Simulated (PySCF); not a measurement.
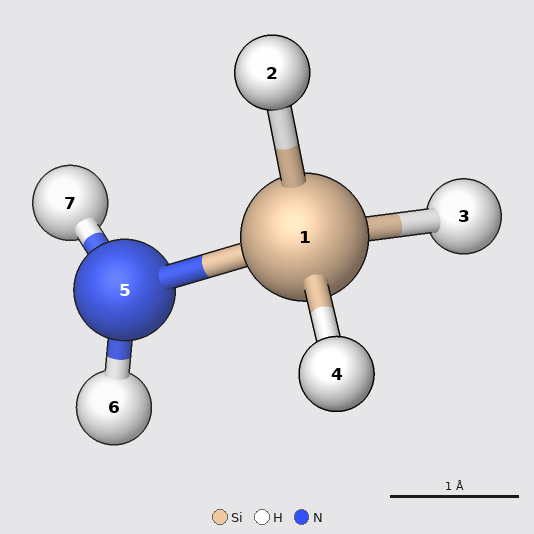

Atoms carry their numbers in the input. The computed structure is the end point of a PBE0-D4/def2-TZVP optimisation. No frequency run is at hand to confirm it as a minimum.

Give the bond lengths.

| bond | length (Å) |
| --- | --- |
| Si1–H2 | 1.486 |
| Si1–H3 | 1.494 |
| Si1–H4 | 1.486 |
| Si1–N5 | 1.721 |
| N5–H6 | 1.007 |
| N5–H7 | 1.007 |

Timing: the PBE0-D4/def2-TZVP relaxation behind this (7 atoms in its input) took 6.5 s of wall time on 4 threads of Arm Neoverse V1. The host was shared with other jobs, which can slow a run.
